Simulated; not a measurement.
**H6N2OSi: molecular dynamics**

Purpose: to follow the molecule's vibrations and see whether its bonds hold. The start is relaxed first. Runs: 100 steps of 0.5 fs at constant energy, with velocities drawn for 100 K; 100 steps of 0.25 fs at constant energy, with velocities drawn for 300 K; 40 steps of 3 fs under a Langevin thermostat at 3000 K. SMILES of the start: N[SiH](N)O.

Method: RKS PBE/6-31G.

### 1 The system as given

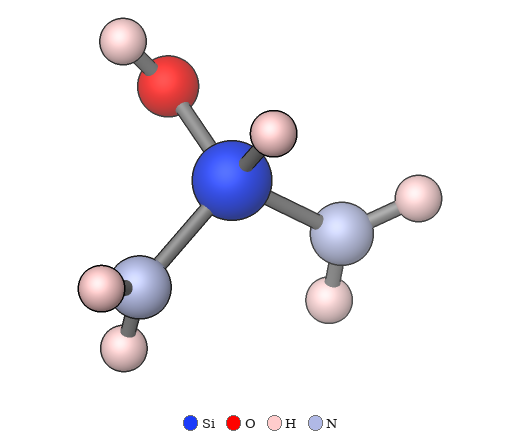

Start, viewed from a chosen angle; silicon blue, oxygen red, hydrogen pink, nitrogen light blue.

Structure file:

```xyz
10

Si    0.0000    0.0000    0.0000
O     0.0000    0.0000    1.6800
H    -0.9095   -0.2814    2.0171
N     1.7163    0.0000   -0.6061
H     2.2145   -0.9180   -0.7868
H     2.2175    0.9180   -0.7783
N    -0.8572    1.4851   -0.6061
H    -1.8773    1.4300   -0.8888
H    -0.3367    2.4058   -0.6766
H    -0.6877   -1.1914   -0.4862
```

### 2 Relaxing the start

input.yaml

```yaml
crystal:
  periodic: [false, false, false]
  atoms:
    - { symbol: Si, position_ang: [0.0, 0.0, 0.0] }
    - { symbol: O, position_ang: [0.0, 0.0, 1.68] }
    - { symbol: H, position_ang: [-0.9095, -0.2814, 2.0171] }
    - { symbol: "N", position_ang: [1.7163, 0.0, -0.6061] }
    - { symbol: H, position_ang: [2.2145, -0.918, -0.7868] }
    - { symbol: H, position_ang: [2.2175, 0.918, -0.7783] }
    - { symbol: "N", position_ang: [-0.8572, 1.4851, -0.6061] }
    - { symbol: H, position_ang: [-1.8773, 1.43, -0.8888] }
    - { symbol: H, position_ang: [-0.3367, 2.4058, -0.6766] }
    - { symbol: H, position_ang: [-0.6877, -1.1914, -0.4862] }
basis:
  gaussian: { orbitals: "6-31G" }
hamiltonian:
  xc: pbe
relax:
  f_tol: 0.02
  max_steps: 40
output:
  orbitals: {}
```

Command:

```sh
$ dft run input.yaml --threads 1 --pin off --max-ram 2048MiB --backend cpu --events-out ev --progress --plain --runs-dir out
```

Standard output, cut to the lines that bear on the results:

```text
Warning: RAYON_NUM_THREADS=1 ignored (pool sized by the plan → 1); use --threads N
[...]
Functional definition: PBE
[...]
726 factors; integrals over basis functions are off by at most 1.7e-4 eV
[...]
mean field -12990.96431483 eV, -477.4091329782 hartree, gradient 1.6e-5 eV, S^2 0.000000; 0 other end points of the search recorded, 0 dependent functions left out
[...]
reference -12990.96434866 eV, -477.4091342213 hartree; 21, 21 occupied and 31, 31 virtual orbitals, 726 factors
relax step   1: F+E_penalty+E_count = -12990.96431483 eV  Δ(F+E_penalty+E_count) = +0.000e0 eV  max|allowed force component| = 2.691e0 eV/Å  Δτ_max = 0.0000 Å  (24 SCF iters, accepted)
[...]
relax step   4: F+E_penalty+E_count = -12991.53491916 eV  Δ(F+E_penalty+E_count) = -3.754e-2 eV  max|allowed force component| = 4.117e-1 eV/Å  Δτ_max = 0.2000 Å  (26 SCF iters, accepted)
[...]
relax step   7: F+E_penalty+E_count = -12991.56674336 eV  Δ(F+E_penalty+E_count) = -1.669e-2 eV  max|allowed force component| = 2.653e-1 eV/Å  Δτ_max = 0.0974 Å  (26 SCF iters, accepted)
[...]
relax step  10: F+E_penalty+E_count = -12991.63333074 eV  Δ(F+E_penalty+E_count) = -3.840e-2 eV  max|allowed force component| = 2.408e-1 eV/Å  Δτ_max = 0.2000 Å  (26 SCF iters, accepted)
[...]
relax step  13: F+E_penalty+E_count = -12991.64598564 eV  Δ(F+E_penalty+E_count) = -5.760e-3 eV  max|allowed force component| = 3.318e-2 eV/Å  Δτ_max = 0.0432 Å  (26 SCF iters, accepted)
[...]
relax step  15: F+E_penalty+E_count = -12991.64639121 eV  Δ(F+E_penalty+E_count) = -8.822e-5 eV  max|allowed force component| = 1.035e-2 eV/Å  Δτ_max = 0.0050 Å  (21 SCF iters, accepted)
726 factors; integrals over basis functions are off by at most 1.6e-4 eV
[...]
mean field -12991.64639121 eV, -477.4341988228 hartree, gradient 2.3e-5 eV, S^2 0.000000; 1 other end points of the search recorded, 0 dependent functions left out
[...]
reference -12991.64642474 eV, -477.4342000549 hartree; 21, 21 occupied and 31, 31 virtual orbitals, 726 factors
Total energy: -12991.64642474 eV, -477.4342000549 hartree
Atom 0 at    -0.053400     0.029278    -0.086788 Å, force    -0.010347     0.001569     0.000646 eV/Å
Atom 1 at     0.109451    -0.239895     1.634731 Å, force    -0.004082     0.000118    -0.000936 eV/Å
Atom 2 at    -0.671249    -0.558209     2.138040 Å, force     0.003831     0.001126    -0.001591 eV/Å
Atom 3 at     1.633664     0.048551    -0.547592 Å, force     0.004440    -0.000162    -0.001374 eV/Å
Atom 4 at     2.347380    -0.363689     0.044199 Å, force    -0.000534    -0.000004    -0.000146 eV/Å
Atom 5 at     1.960015     0.483034    -1.403347 Å, force     0.000654     0.000543     0.000064 eV/Å
Atom 6 at    -0.781493     1.515839    -0.680555 Å, force     0.008077    -0.008521     0.005211 eV/Å
Atom 7 at    -1.732455     1.548240    -1.037446 Å, force    -0.001039     0.001722    -0.000148 eV/Å
Atom 8 at    -0.339463     2.423591    -0.560487 Å, force    -0.002525     0.003275    -0.001980 eV/Å
Atom 9 at    -0.992550    -1.038638    -0.632555 Å, force     0.001527     0.000336     0.000255 eV/Å
Dipole moment:    -0.224566     0.153898    -0.192963 e Å
```

Wall time 31 s (1 thread of Arm Neoverse V2, shared host); peak memory 0.13 GiB.

Step by step:

| step | energy from step 1 (eV) | largest force component (eV/Å) |
| --- | --- | --- |
| 1 | 0.0000 | 2.6906 |
| 2 | -0.4231 | 1.5483 |
| 3 | -0.5331 | 0.4522 |
| 4 | -0.5706 | 0.4117 |
| 5x | -0.5616 | 0.8487 |
| 6 | -0.5857 | 0.3023 |
| 7 | -0.6024 | 0.2653 |
| 8 | -0.6271 | 0.2337 |
| 9 | -0.6306 | 0.8944 |
| 10 | -0.6690 | 0.2408 |
| 11 | -0.6712 | 0.3331 |
| 12 | -0.6759 | 0.1879 |
| 13 | -0.6817 | 0.0332 |
| 14 | -0.6820 | 0.0382 |
| 15 | -0.6821 | 0.0103 |

Step 1 is the start. 1 step was tried and not accepted (marked x).

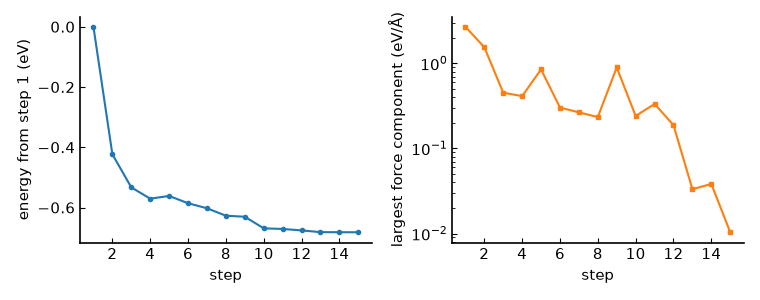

How energy and force went from step to step.

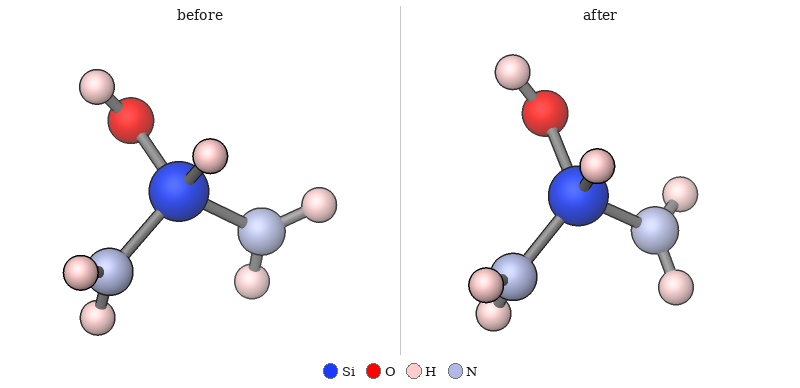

Before and after, at one scale.

After: Bond lengths: Si1–O2 1.750 Å, O2–H3 0.982 Å, Si1–N4 1.749 Å, N4–H5 1.015 Å, N4–H6 1.014 Å, Si1–N7 1.759 Å, N7–H8 1.016 Å, N7–H9 1.017 Å, Si1–H10 1.523 Å. Angles: Si1–O2–H3 118.7°, O2–Si1–N4 99.9°, O2–Si1–N7 120.0°, O2–Si1–H10 107.6°, N4–Si1–N7 107.5°, N4–Si1–H10 120.5°, N7–Si1–H10 102.5°, Si1–N4–H5 121.4°, Si1–N4–H6 122.5°, H5–N4–H6 116.1°, Si1–N7–H8 122.2°, Si1–N7–H9 122.3°, H8–N7–H9 114.8°.

### 3 Run 1

100 steps of 0.5 fs at constant energy, with velocities drawn for 100 K, from the relaxed start.

input.yaml

```yaml
crystal:
  periodic: [false, false, false]
  atoms:
    - { symbol: Si, position_ang: [-0.0534, 0.029278, -0.086788] }
    - { symbol: O, position_ang: [0.109451, -0.239895, 1.634731] }
    - { symbol: H, position_ang: [-0.671249, -0.558209, 2.13804] }
    - { symbol: "N", position_ang: [1.633664, 0.048551, -0.547592] }
    - { symbol: H, position_ang: [2.34738, -0.363689, 0.044199] }
    - { symbol: H, position_ang: [1.960015, 0.483034, -1.403347] }
    - { symbol: "N", position_ang: [-0.781493, 1.515839, -0.680555] }
    - { symbol: H, position_ang: [-1.732455, 1.54824, -1.037446] }
    - { symbol: H, position_ang: [-0.339463, 2.423591, -0.560487] }
    - { symbol: H, position_ang: [-0.99255, -1.038638, -0.632555] }
basis:
  gaussian: { orbitals: "6-31G" }
hamiltonian:
  xc: pbe
md:
  timestep: 0.5
  n_steps: 100
  ensemble: nve
  temperature: 100.0
  initial_velocities: maxwell_boltzmann
  seed: 541293
```

Command:

```sh
$ dft run input.yaml --threads 1 --pin off --max-ram 2048MiB --backend cpu --events-out ev --progress --plain --runs-dir out
```

Standard output, cut to the lines that bear on the results:

```text
Warning: RAYON_NUM_THREADS=1 ignored (pool sized by the plan → 1); use --threads N
[...]
[... 1 set-up line as earlier in the session ...]
[...]
726 factors; integrals over basis functions are off by at most 1.6e-4 eV
[...]
mean field -12991.64636906 eV, -477.4341980087 hartree, gradient 1.9e-5 eV, S^2 0.000000; 0 other end points of the search recorded, 0 dependent functions left out
[...]
reference -12991.64640266 eV, -477.4341992436 hartree; 21, 21 occupied and 31, 31 virtual orbitals, 726 factors
md step     0: t =     0.00 fs  T =   100.0 K  F+E_penalty+E_count = -12991.64636906 eV  E_kin = 0.103408 eV  conserved = -12991.54296106 eV  (25 SCF iters)
[...]
md step    12: t =     6.00 fs  T =    36.6 K  F+E_penalty+E_count = -12991.58026465 eV  E_kin = 0.037889 eV  conserved = -12991.54237524 eV  (22 SCF iters)
[...]
md step    24: t =    12.00 fs  T =    54.9 K  F+E_penalty+E_count = -12991.59927876 eV  E_kin = 0.056731 eV  conserved = -12991.54254826 eV  (22 SCF iters)
[...]
md step    36: t =    18.00 fs  T =    51.0 K  F+E_penalty+E_count = -12991.59549768 eV  E_kin = 0.052726 eV  conserved = -12991.54277173 eV  (22 SCF iters)
[...]
md step    48: t =    24.00 fs  T =    37.8 K  F+E_penalty+E_count = -12991.58158324 eV  E_kin = 0.039045 eV  conserved = -12991.54253805 eV  (22 SCF iters)
md step    49: t =    24.50 fs  T =    27.5 K  F+E_penalty+E_count = -12991.57085499 eV  E_kin = 0.028454 eV  conserved = -12991.54240127 eV  (22 SCF iters)
```

### 4 The output, continued: dynamics from the start

Output, continued, cut to the lines that bear on the results:

```text
md step    50: t =    25.00 fs  T =    20.1 K  F+E_penalty+E_count = -12991.56308082 eV  E_kin = 0.020747 eV  conserved = -12991.54233402 eV  (22 SCF iters)
[...]
md step    62: t =    31.00 fs  T =    54.0 K  F+E_penalty+E_count = -12991.59858692 eV  E_kin = 0.055797 eV  conserved = -12991.54279012 eV  (22 SCF iters)
[...]
md step    74: t =    37.00 fs  T =    33.5 K  F+E_penalty+E_count = -12991.57727884 eV  E_kin = 0.034661 eV  conserved = -12991.54261773 eV  (22 SCF iters)
[...]
md step    86: t =    43.00 fs  T =    61.0 K  F+E_penalty+E_count = -12991.60559666 eV  E_kin = 0.063059 eV  conserved = -12991.54253814 eV  (22 SCF iters)
[...]
md step    98: t =    49.00 fs  T =    39.8 K  F+E_penalty+E_count = -12991.58376461 eV  E_kin = 0.041206 eV  conserved = -12991.54255894 eV  (22 SCF iters)
[...]
Atom 0 at    -0.061158     0.024597    -0.083540 Å, force     0.394596    -0.305847    -0.052566 eV/Å
Atom 1 at     0.094166    -0.235339     1.639330 Å, force     0.127372     0.012328     0.053530 eV/Å
Atom 2 at    -0.629205    -0.654894     2.155108 Å, force     0.035652     0.054570    -0.144139 eV/Å
Atom 3 at     1.643257     0.062614    -0.568931 Å, force    -1.162393    -0.343829     0.991444 eV/Å
Atom 4 at     2.311524    -0.288084     0.107541 Å, force     0.349851     0.044490    -0.257745 eV/Å
Atom 5 at     1.942960     0.479035    -1.427301 Å, force     0.410026     0.182918    -0.413879 eV/Å
Atom 6 at    -0.760890     1.507469    -0.678555 Å, force    -0.398641     0.607709    -0.257324 eV/Å
Atom 7 at    -1.732910     1.606961    -0.970500 Å, force     0.079259    -0.198209     0.047698 eV/Å
Atom 8 at    -0.283508     2.407916    -0.625848 Å, force     0.097324    -0.204348     0.071975 eV/Å
Atom 9 at    -0.998026    -1.077588    -0.585355 Å, force     0.066954     0.150219    -0.038995 eV/Å
Dipole moment:    -0.232165     0.148608    -0.169184 e Å
```

Wall time 2.9 min (1 thread of Arm Neoverse V2, shared host); peak memory 0.099 GiB.

### 5 The trajectory

One step in 6; energies are changes from step 0:

| time (fs) | T (K) | potential energy change (meV/atom) | total energy change (meV/atom) |
| --- | --- | --- | --- |
| 0.0 | 100 | 0.0 | 0.00 |
| 3.0 | 62 | 4.0 | 0.05 |
| 6.0 | 37 | 6.6 | 0.06 |
| 9.0 | 65 | 3.6 | 0.01 |
| 12.0 | 55 | 4.7 | 0.04 |
| 15.0 | 30 | 7.3 | 0.05 |
| 18.0 | 51 | 5.1 | 0.02 |
| 21.0 | 60 | 4.2 | 0.04 |
| 24.0 | 38 | 6.5 | 0.04 |
| 27.0 | 21 | 8.2 | 0.03 |
| 30.0 | 37 | 6.6 | 0.05 |
| 33.0 | 53 | 4.9 | 0.03 |
| 36.0 | 36 | 6.6 | 0.03 |
| 39.0 | 39 | 6.4 | 0.05 |
| 42.0 | 68 | 3.3 | 0.03 |
| 45.0 | 53 | 4.9 | 0.03 |
| 48.0 | 29 | 7.4 | 0.06 |
| 50.0 | 54 | 4.8 | 0.03 |

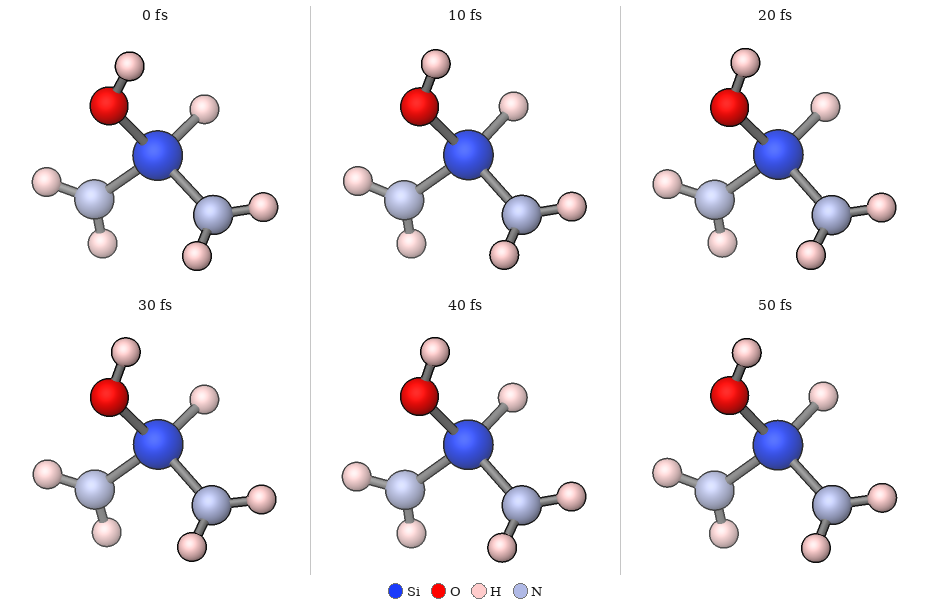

Six frames of the run, seen from a chosen angle. Sticks join atoms within a bonding distance in each frame.

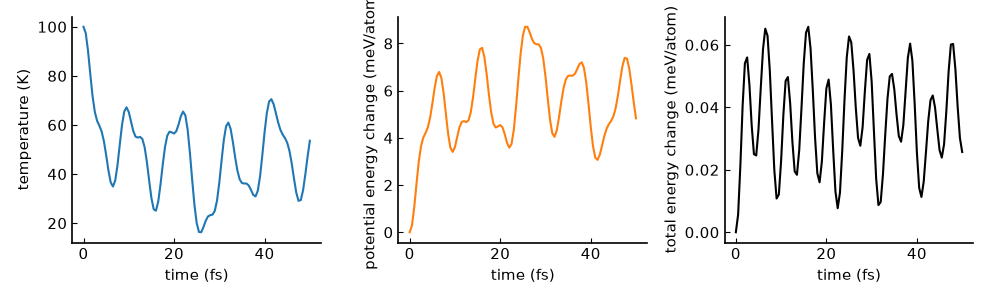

Traces against time; each panel has its own scale.

### 6 Positions and forces

Extended XYZ, with forces in eV/Å:

```xyz
10
time_fs=6.0 T=37 dE=0.0661
Si   -0.064    0.022   -0.091    0.476   -0.280    0.064
O     0.106   -0.228    1.629    0.396    0.126   -0.148
H    -0.623   -0.596    2.157   -0.320   -0.141    0.148
N     1.643    0.063   -0.552   -0.554   -0.630    1.092
H     2.301   -0.381    0.114   -0.182    0.518   -0.895
H     1.946    0.476   -1.421    0.392   -0.028   -0.015
N    -0.764    1.506   -0.673   -0.303    0.602   -0.166
H    -1.721    1.587   -0.992   -0.258   -0.203   -0.093
H    -0.342    2.423   -0.542    0.257   -0.131    0.058
H    -1.012   -1.074   -0.594    0.097    0.169   -0.044
10
time_fs=12.5 T=55 dE=0.0467
Si   -0.070    0.012   -0.096    0.660    0.100    0.161
O     0.106   -0.216    1.624   -0.108   -0.216    0.385
H    -0.601   -0.645    2.164    0.191    0.160   -0.281
N     1.633    0.071   -0.544   -0.285    0.001   -0.283
H     2.333   -0.331    0.051    0.300   -0.294    0.505
H     2.019    0.445   -1.404   -0.343    0.106   -0.088
N    -0.756    1.509   -0.670   -0.429    0.046   -0.113
H    -1.735    1.571   -0.955    0.253    0.179    0.028
H    -0.269    2.388   -0.508   -0.139    0.029   -0.120
H    -1.009   -1.067   -0.577   -0.100   -0.109   -0.193
10
time_fs=19.0 T=57 dE=0.0444
Si   -0.067    0.003   -0.098   -0.054    0.155   -0.040
O     0.108   -0.205    1.623   -0.161   -0.313    0.327
H    -0.588   -0.685    2.132    0.130    0.140   -0.126
N     1.623    0.074   -0.535    0.215    0.154   -0.753
H     2.350   -0.305    0.045    0.203   -0.282    0.517
H     1.987    0.446   -1.413   -0.392   -0.003    0.141
N    -0.755    1.514   -0.669   -0.109   -0.272    0.001
H    -1.733    1.614   -0.930    0.118    0.114   -0.012
H    -0.231    2.370   -0.514   -0.117    0.182   -0.093
H    -1.024   -1.079   -0.620    0.167    0.126    0.039
10
time_fs=25.0 T=20 dE=0.0833
Si   -0.064   -0.004   -0.100   -0.166    0.564    0.123
O     0.109   -0.201    1.628    0.174   -0.088   -0.145
H    -0.578   -0.704    2.097   -0.328   -0.190    0.340
N     1.622    0.074   -0.534    0.158   -0.494    0.574
H     2.332   -0.313    0.113   -0.414    0.471   -0.863
H     1.869    0.468   -1.431    0.564   -0.022   -0.023
N    -0.755    1.514   -0.668    0.205    0.262   -0.024
H    -1.719    1.686   -0.920   -0.310   -0.284   -0.090
H    -0.241    2.388   -0.552    0.133   -0.133    0.052
H    -0.998   -1.064   -0.656   -0.017   -0.086    0.056
10
time_fs=31.0 T=54 dE=0.0478
Si   -0.063   -0.003   -0.100   -0.209    0.588    0.216
O     0.109   -0.202    1.633   -0.374   -0.459    0.132
H    -0.590   -0.721    2.106    0.214    0.214   -0.069
N     1.617    0.070   -0.534   -0.247    0.098   -0.425
H     2.340   -0.269    0.073    0.382   -0.151    0.233
H     1.892    0.471   -1.420    0.277    0.042   -0.123
N    -0.755    1.519   -0.668   -0.142    0.013   -0.110
H    -1.734    1.671   -0.921    0.229   -0.173    0.046
H    -0.217    2.380   -0.578   -0.048   -0.072    0.030
H    -0.972   -1.071   -0.673   -0.082   -0.099    0.070
10
time_fs=37.5 T=32 dE=0.0713
Si   -0.065    0.004   -0.098   -0.069    0.137    0.197
O     0.104   -0.211    1.639   -0.232   -0.272   -0.012
H    -0.590   -0.709    2.137    0.157    0.166   -0.162
N     1.616    0.067   -0.544    0.573    0.416   -0.966
H     2.372   -0.235    0.039    0.206   -0.415    0.747
H     1.989    0.469   -1.408   -0.573   -0.056    0.126
N    -0.755    1.522   -0.670   -0.072   -0.660    0.007
H    -1.736    1.607   -0.925    0.103    0.238   -0.028
H    -0.201    2.366   -0.594   -0.150    0.266   -0.036
H    -0.966   -1.103   -0.660    0.056    0.180    0.128
10
time_fs=44.0 T=56 dE=0.0458
Si   -0.067    0.015   -0.092    0.685    0.067    0.321
O     0.097   -0.224    1.641    0.426    0.213   -0.424
H    -0.592   -0.677    2.154   -0.370   -0.197    0.166
N     1.634    0.066   -0.562    0.067   -0.317    0.765
H     2.335   -0.273    0.121   -0.398    0.316   -0.766
H     1.955    0.483   -1.432    0.087   -0.107    0.203
N    -0.755    1.512   -0.672   -0.124    0.241   -0.152
H    -1.723    1.614   -0.945   -0.257   -0.051   -0.074
H    -0.255    2.397   -0.621    0.085   -0.090    0.069
H    -0.957   -1.088   -0.608   -0.202   -0.075   -0.107
10
time_fs=50.0 T=54 dE=0.0483
Si   -0.061    0.025   -0.084    0.395   -0.306   -0.053
O     0.094   -0.235    1.639    0.127    0.012    0.053
H    -0.629   -0.655    2.155    0.036    0.055   -0.144
N     1.643    0.063   -0.569   -1.162   -0.344    0.991
H     2.312   -0.288    0.107    0.350    0.044   -0.258
H     1.943    0.479   -1.427    0.410    0.183   -0.414
N    -0.761    1.508   -0.679   -0.399    0.608   -0.257
H    -1.733    1.607   -0.971    0.079   -0.198    0.048
H    -0.283    2.408   -0.626    0.097   -0.204    0.072
H    -0.998   -1.078   -0.585    0.067    0.150   -0.039
```

On run 1: The temperature starts at 100 K and averages 42 K in the second half, where it ranges from 16 to 70 K. About half is expected from a start at a minimum: kinetic energy passes into potential energy until both shares match. The total energy strays from its start by at most 0.07 meV/atom, 1.3 % of the mean kinetic energy, so a step of 0.5 fs is short enough over this time. The bonding pattern survives the run.

### 7 Run 2

100 steps of 0.25 fs at constant energy, with velocities drawn for 300 K, from the relaxed start.

input.yaml: that of step 3 with these lines changed.

```diff
@@ -18,7 +18,7 @@
 md:
-  timestep: 0.5
+  timestep: 0.25
   n_steps: 100
   ensemble: nve
-  temperature: 100.0
+  temperature: 300.0
   initial_velocities: maxwell_boltzmann
-  seed: 541293
+  seed: 132194
```

Command:

```sh
$ dft run input.yaml --threads 1 --pin off --max-ram 2048MiB --backend cpu --events-out ev --progress --plain --runs-dir out
```

Standard output, cut to the lines that bear on the results:

```text
Warning: RAYON_NUM_THREADS=1 ignored (pool sized by the plan → 1); use --threads N
[...]
[... 1 set-up line as earlier in the session ...]
[...]
726 factors; integrals over basis functions are off by at most 1.6e-4 eV
[...]
mean field -12991.64636906 eV, -477.4341980087 hartree, gradient 1.9e-5 eV, S^2 0.000000; 0 other end points of the search recorded, 0 dependent functions left out
[...]
reference -12991.64640266 eV, -477.4341992436 hartree; 21, 21 occupied and 31, 31 virtual orbitals, 726 factors
md step     0: t =     0.00 fs  T =   300.0 K  F+E_penalty+E_count = -12991.64636906 eV  E_kin = 0.310224 eV  conserved = -12991.33614506 eV  (25 SCF iters)
[...]
md step    12: t =     3.00 fs  T =   232.5 K  F+E_penalty+E_count = -12991.57627585 eV  E_kin = 0.240377 eV  conserved = -12991.33589911 eV  (22 SCF iters)
[...]
md step    24: t =     6.00 fs  T =   180.5 K  F+E_penalty+E_count = -12991.52261604 eV  E_kin = 0.186700 eV  conserved = -12991.33591625 eV  (23 SCF iters)
[...]
md step    36: t =     9.00 fs  T =   162.9 K  F+E_penalty+E_count = -12991.50457545 eV  E_kin = 0.168502 eV  conserved = -12991.33607366 eV  (23 SCF iters)
[...]
md step    48: t =    12.00 fs  T =   115.4 K  F+E_penalty+E_count = -12991.45521853 eV  E_kin = 0.119381 eV  conserved = -12991.33583762 eV  (22 SCF iters)
md step    49: t =    12.25 fs  T =   119.6 K  F+E_penalty+E_count = -12991.45950726 eV  E_kin = 0.123638 eV  conserved = -12991.33586910 eV  (22 SCF iters)
```

[end of part 1 of 2]
